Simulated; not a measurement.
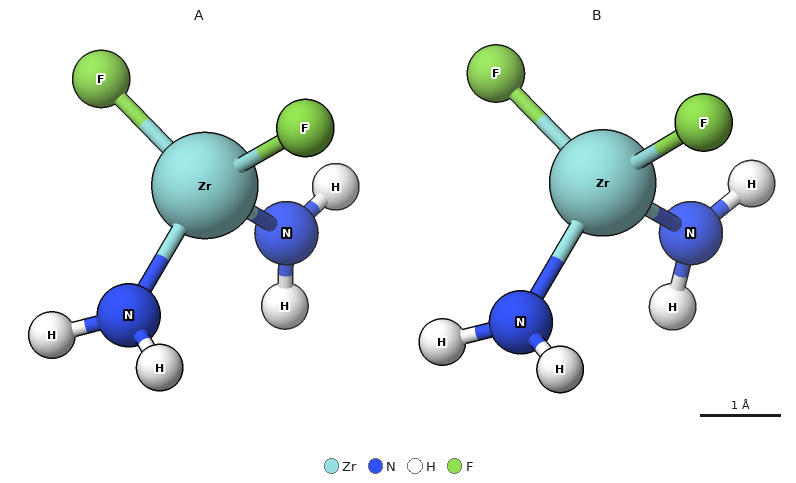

Two geometries of ZrN2H4F2, drawn at one scale. One is the start of a relaxation, the other its converged end. The picture is a ball-and-stick view, seen from a free direction.

Theory: RHF/def2-SVP. Settings: no spin polarisation; force threshold 0.02 eV/Å; at most 40 steps.

**Which one is relaxed?**

Structure A is the relaxed one. The run prepares the start of a later molecular dynamics calculation, from a guessed geometry. Over 5 accepted moves (6 points after the start) the energy falls by 110.7 kJ/mol. Largest force component: 2.5 eV/Å at the start, 0.0094 eV/Å at the end. The line search rejected the trial step at point 4 of the run, counted from 0. The largest moves after the best rigid fit, 0.23 Å, are those of H atoms. By element the largest moves are H 0.23 Å, N 0.16 Å, F 0.09 Å, Zr 0.03 Å. Near-neighbour distances that change, for instance: N–Zr 2.210 → 2.037 Å, H–N 1.060 → 1.005 Å, F–Zr 1.979 → 1.926 Å. Bond angles that change, for instance: H–N–H 120.0° → 108.0°, Zr–N–H 120.0° → 126.7°, Zr–N–H 120.0° → 125.9°.

Limits of the set-up: Hartree-Fock leaves out electron correlation.

Cost: the run behind this (9 atoms in its input) needed 28 s on one thread of Arm Neoverse V1, with a peak memory of 0.22 GiB. Launch command: `dft run input.yaml --threads 1 --pin off --max-ram 2048MiB --backend cpu --events-out ev --progress --plain --runs-dir out`. The host was shared, and the program was a development build.
